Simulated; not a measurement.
**Run report: ZnSe2, single-point calculation**

ZnSe2 (R-3m, 3 atoms in the cell), computed with DFT r2SCAN, scalar-relativistic, plane waves, PAW, no spin polarisation.

The structure was made by swapping elements on the sites of another compound; it need not be a known phase. It belongs to a series of runs on one base structure; here: cadmium chloride type (R-3m, No. 166). Figures and captions count atoms from 1; the log counts them from 0 in places.

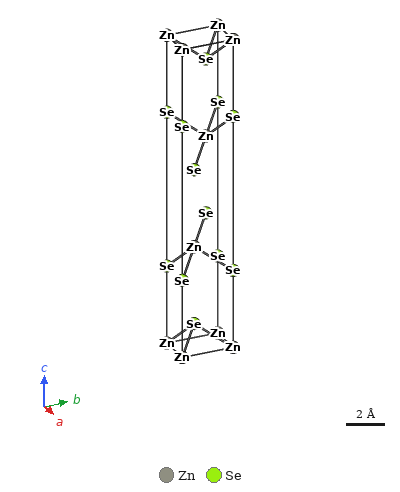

**Figure 1.** The input geometry (ball-and-stick view of the cell 3 times as large as that of the calculation, set on its symmetry axes, seen slightly off an axis). Near neighbours in the crystal (not all of them lie inside the picture): Zn has 6 Se at 2.55 Å; Se has 3 Zn at 2.55 Å.

Input:
```yaml
crystal:
  lattice:
    - [1.8469569048, 1.0663410662, 5.5782823278]
    - [-1.8469569048, 1.0663410662, 5.5782823278]
    - [0.0, -2.1326821323, 5.5782823278]
  atoms:
    - { symbol: Zn, position: [0.0, 0.0, 0.0] }
    - { symbol: Se, position: [0.75, 0.75, 0.75] }
    - { symbol: Se, position: [0.25, 0.25, 0.25] }
basis:
  ecutwfc: 500
kpoints:
  mp_grid: { grid: [6, 6, 6] }
hamiltonian:
  xc: r2scan
scf:
  occupations: { method: gaussian, width: 0.1 }
  lower_state_search: "off"
output:
  forces: true
  stress: true
  eigenvalues: true
```

Hardware: 1 thread of Arm Neoverse V2, 24 GiB of memory available, shared host.

Command:
```bash
dft run input.yaml --threads 1 --pin off --max-ram 3072MiB --backend cpu --events-out ev --progress --plain --runs-dir out
```

Output:
```
basis.fft_grid_basis auto: the FFT boxes are laid along the combinations [[1, 0, -1], [0, 1, -1], [0, 0, 1]] of the cell's own vectors, 3.694, 3.694 and 5.972 Å long. The dense box has 27×27×45 points. Along the cell's own vectors, as sized, it would have 45×45×45, 2.78 times as many. Of the 12 symmetry operations that the crystal satisfies within crystal.symmetry.tolerance (time reversal apart; of a slab, those that keep its plane) the dense box along the cell's own vectors carries 12, and the one as laid loses 8 of those. basis.fft_grid_basis: typed keeps the cell's own vectors: state it where this run's energies or levels are differenced outside the engine with another run's, or held beside a run that keeps those vectors.
Engine: dft, aarch64-unknown-linux-gnu
Pseudopotentials: kind: paw
Pseudopotential: Zn, paw, valence charge 12, recommended cutoff 500 eV (meta_gga), Zn.paw
Pseudopotential: Se, paw, valence charge 16, recommended cutoff 500 eV (meta_gga), Se.paw
Functional definition: r2SCAN
  parameter k0 = 0.174
  parameter k1 = 0.065
  parameter a1 = 4.9479
  exchange = r2scan_x(k0 = k0, k1 = k1, a1 = a1)
  correlation = r2scan_c
Crystal: 3 atoms, lattice volume = 65.918 Å³
Basis set: ecut = 500 eV, 1677 PW (Γ), FFT grids on a1−a3, a2−a3, a3, exchange–correlation on 108×108×180 points (64 copies of the dense FFT grid, shifted against one another)
Bands: 27, of which v1, the nominal top of the filled ones, is band 22 counted from 1 (21 counted from 0)
Symmetry: 12 space group operations
Space group: R-3m (ITA 166), of the structure as read, at distance tolerance 4.0e-5 Å
k-points: 32 of 216
Non-local potential: Zn, projectors of the file, l = 0: 2, l = 1: 2, l = 2: 3, l = 3: 1
Non-local potential: Se, projectors of the file, l = 0: 2, l = 1: 2, l = 2: 3, l = 3: 1
PAW form: soft (Blöchl's): semilocal exchange-correlation on the pseudo side does not see the compensation charge
PAW frozen core: Zn, regenerated for the run's functional (the file was generated under x = pbe(κ = 0.804, μ = 0.2195149727645171), c = pbe(β = 0.06672455060314922))
PAW frozen core: Se, regenerated for the run's functional (the file was generated under x = pbe(κ = 0.804, μ = 0.2195149727645171), c = pbe(β = 0.06672455060314922))
PAW one-centre angular grid: Zn, 590 points (default); XC on 261 of its mesh's 2673 points in the sphere
PAW one-centre angular grid: Se, 590 points (default); XC on 160 Gauss nodes
Initial density: superposition of atomic densities (neutral atoms: chi_scale 0, normalization atom), corrected by the library's trained network
Initial wavefunctions: pseudopotential atomic-orbital guess
Functional: x = r2scan, c = r2scan; τ floored in thin density (d = 2e-4 eV/Å³)
SCF iter   1: F=-14281.997413 eV  HF=-14282.034256 eV  |F-HF|=3.68e-2  |Δ(HF+E_count)|=         —  Δρ=1.33e-2  dr2=5.74e-2  dr2_τ=3.12e-3  ethr=1.77e-3  ⟨swp⟩=5.3  Hψ=3836  notcnv=0
preconditioner: auto → LDOS  [insulator: Δε(μ)=0.121 eV  Ē_g=11.852 eV  σ=0.100 eV  W_gap=0.58  n_scr=22 (ndim 8)  ℏωp=22.4 eV  f_vac=0.035  D(μ)=1.89/eV (n_scr^D=16)  ε∞_Penn≈4.6  β→1.0]
SCF iter   2: F=-14281.981641 eV  HF=-14282.064814 eV  |F-HF|=8.32e-2  |Δ(HF+E_count)|=   3.06e-2  Δρ=1.04e-2  dr2=3.88e-2  dr2_τ=4.45e-4  ethr=1.31e-4  ⟨swp⟩=2.0  Hψ=2100  notcnv=0  defer=10
SCF iter   3: F=-14282.031810 eV  HF=-14282.040713 eV  |F-HF|=8.90e-3  |Δ(HF+E_count)|=   2.41e-2  Δρ=3.79e-3  dr2=5.47e-3  dr2_τ=1.94e-5  ethr=8.82e-5  ⟨swp⟩=3.0  Hψ=1832  notcnv=0  defer=10
SCF iter   4: F=-14282.037690 eV  HF=-14282.038311 eV  |F-HF|=6.21e-4  |Δ(HF+E_count)|=   2.40e-3  Δρ=9.57e-4  dr2=3.60e-4  dr2_τ=3.97e-6  ethr=1.24e-5  ⟨swp⟩=2.0  Hψ=1435  notcnv=0  defer=9
SCF iter   5: F=-14282.038088 eV  HF=-14282.038109 eV  |F-HF|=2.02e-5  |Δ(HF+E_count)|=   2.03e-4  Δρ=1.88e-4  dr2=1.75e-5  dr2_τ=1.35e-7  ethr=8.18e-7  ⟨swp⟩=2.0  Hψ=1677  notcnv=0  defer=9
SCF iter   6: F=-14282.038107 eV  HF=-14282.038106 eV  |F-HF|=2.13e-7  |Δ(HF+E_count)|=   2.32e-6  Δρ=1.86e-5  dr2=9.83e-8  dr2_τ=5.09e-9  ethr=2.27e-10  ⟨swp⟩=5.6  Hψ=4503  notcnv=0
SCF iter   7: F=-14282.038107 eV  HF=-14282.038107 eV  |F-HF|=4.73e-9  |Δ(HF+E_count)|=   2.66e-7  Δρ=2.74e-6  dr2=3.54e-9  dr2_τ=1.07e-10  ethr=2.23e-10  ⟨swp⟩=2.4  Hψ=3028  notcnv=0
SCF 1 converged in 7 iterations: F = -14282.038107 eV  dr2 = 3.54e-9
  greatest PAW one-centre occupation: 1.000 electrons in one spin orbital (limit 2), on the Se atom at site 2 (counted from 0), in its partial waves of l = 2
```

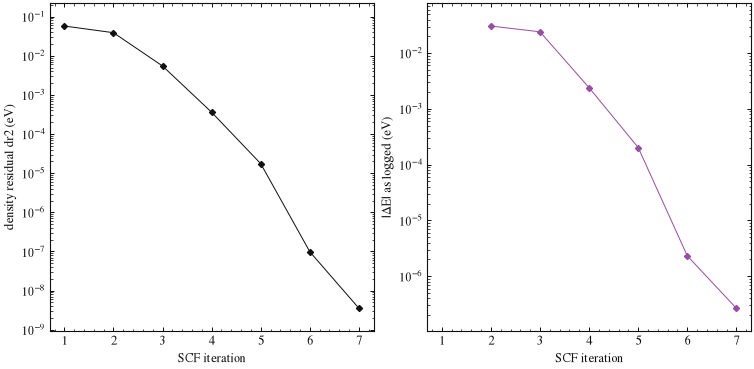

**Figure 2.** Convergence of the self-consistent field: density residual dr2 and size of the energy change against the SCF iteration. The residual falls at every step.

```
SCF converged after 7 iterations
Free energy (F): -14282.038107 eV
Harris-Foulkes:  -14282.038107 eV  (|F-HF|=4.73e-9)
Internal energy: -14282.028315 eV  (E = F + TS)
E sigma→0 (E₀):  -14282.033211 eV
Entropy (-TS):   -0.009792 eV (-3.264 meV/atom)
Fermi energy:    7.624764 eV
--- Per-component energies (eV) ---
  E_band       = -775.419692
  E_kinetic    = 365.250515
  E_local      = -6614.817303  (includes V_loc(G=0)·N_el)
  E_nonlocal   = -573.156539
  E_hartree    = 3146.280879
  E_xc         = -318.957974
  E_vxc        = -263.027490  (∫ρ·V_xc dr)
  E_paw        = -5699.256781  (= ΣΔE_a)
  E_vpaw       = 4.438579  (= ΣTr[D̂ρ^β])
  E_aug_tail   = -0.000468  (compensation charges beyond the density's cutoff)
  E_vtau       = 13.332304  (kinetic-family band-sum trace: ∫τ·v_τ [+ j·A + Jᵃ·Aᵃ] dr)
  E_ewald      = -4583.658484
  E_core_change = -3.712159  (= ΣΔE_core)
  E_smearing   = -0.009792  (= −TS)
  E_closure    = -0.000000  (closes the sum)
  Σ components = -14282.038107   (vs F -14282.038107, Δ=0.00e0)
--- Forces (eV/Å), atoms counted from 1 ---
  atom   1  Zn    -0.00000000     0.00000000    -0.00000000
  atom   2  Se    -0.00000000     0.00000000     0.46915231
  atom   3  Se     0.00000000    -0.00000000    -0.46915231
  max |Σ_I F_I| component: 1.67e-16 eV/Å
--- Stress (GPa, compression-positive) ---
       -0.353688      -0.000000       0.000000
       -0.000000      -0.353688      -0.000000
        0.000000      -0.000000      -1.942828
  P = ⅓ Tr σ = -0.8834 GPa (-8.834 kbar)
--- Band table (eV; the first three rows and the last of 32) ---
  k-point 0: bands = ["-40.6290", "-40.6287", "-40.6206", "-40.6206", "-40.6190", "-40.6190", "-40.5850", "-40.5850", "-40.5849", "-40.5849", "-6.8781", "-4.9007", "0.4408", "0.4408", "0.4744", "0.7798", "0.7798", "2.7164", "7.6733", "7.6733", "7.7171", "7.7171", "8.5475", "12.0448", "12.7721", "14.7557", "14.7557"]
  k-point 1: bands = ["-40.6288", "-40.6286", "-40.6206", "-40.6205", "-40.6192", "-40.6192", "-40.5850", "-40.5849", "-40.5847", "-40.5846", "-6.6005", "-4.8560", "0.4748", "0.4879", "0.5865", "0.7651", "0.7779", "2.9388", "5.7990", "6.6261", "6.9817", "7.7494", "8.2622", "12.7625", "13.9255", "15.1259", "15.6279"]
  k-point 2: bands = ["-40.6285", "-40.6284", "-40.6204", "-40.6203", "-40.6197", "-40.6195", "-40.5849", "-40.5849", "-40.5842", "-40.5841", "-5.8855", "-4.8330", "0.5150", "0.5567", "0.7075", "0.8115", "0.8215", "3.1274", "4.1094", "4.9843", "6.1686", "7.3291", "7.4414", "11.9447", "14.3044", "16.5813", "17.0193"]
  k-point 31: bands = ["-40.6289", "-40.6288", "-40.6199", "-40.6199", "-40.6197", "-40.6197", "-40.5849", "-40.5849", "-40.5849", "-40.5849", "-6.4276", "-5.6520", "0.4463", "0.4463", "0.6464", "0.7801", "0.7801", "4.5785", "5.6594", "7.3548", "7.3548", "7.9793", "7.9793", "13.2543", "13.3962", "15.2153", "15.2153"]
```

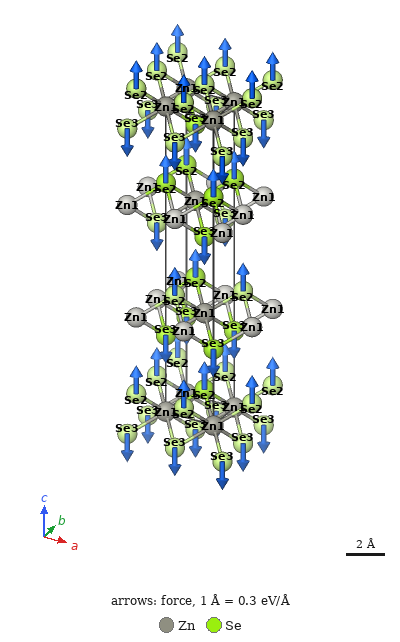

**Figure 3.** Forces on the atoms as blue arrows (ball-and-stick view of the cell 3 times as large as that of the calculation, set on its symmetry axes, seen slightly off an axis; neighbours outside the cell are drawn fainter; atoms are numbered from 1 in the order of the input). The largest act on Se2, Se3 (0.47 eV/Å). The geometry is not a stationary point of this energy.

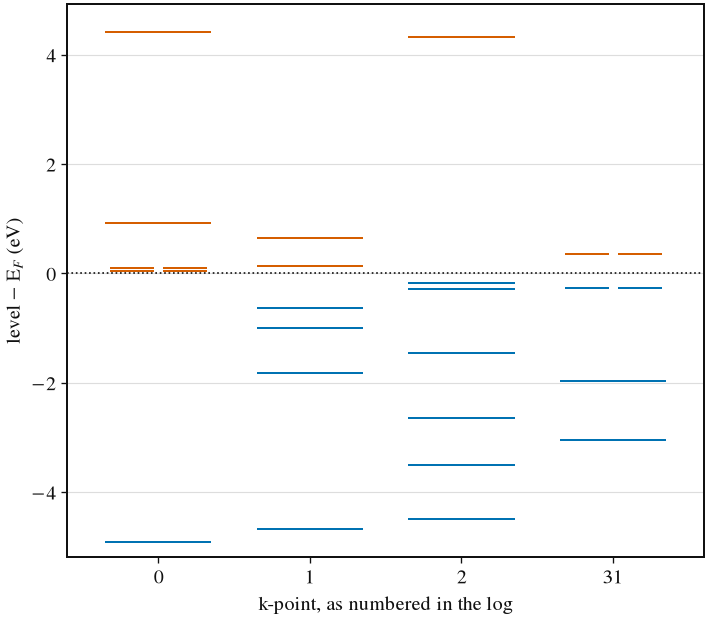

**Figure 4.** Kohn–Sham levels near the Fermi level (dotted) at the few k-points that the log prints; levels within 0.02 eV of each other stand side by side. The system is metallic on the full mesh.

Key numbers:

| quantity | value |
| --- | --- |
| outcome | converged |
| space group (tolerance 0.01 Å) | R-3m (166) |
| electrons treated | 44 |
| free energy | −14282.0381 eV |
| Fermi energy | 7.625 eV |
| gap on the k-point mesh | none (metallic) |
| pressure | −0.88 GPa |
| largest force (length of the vector) | 0.469 eV/Å |
| wall time | 10 s |
| peak memory | 0.5 GiB |
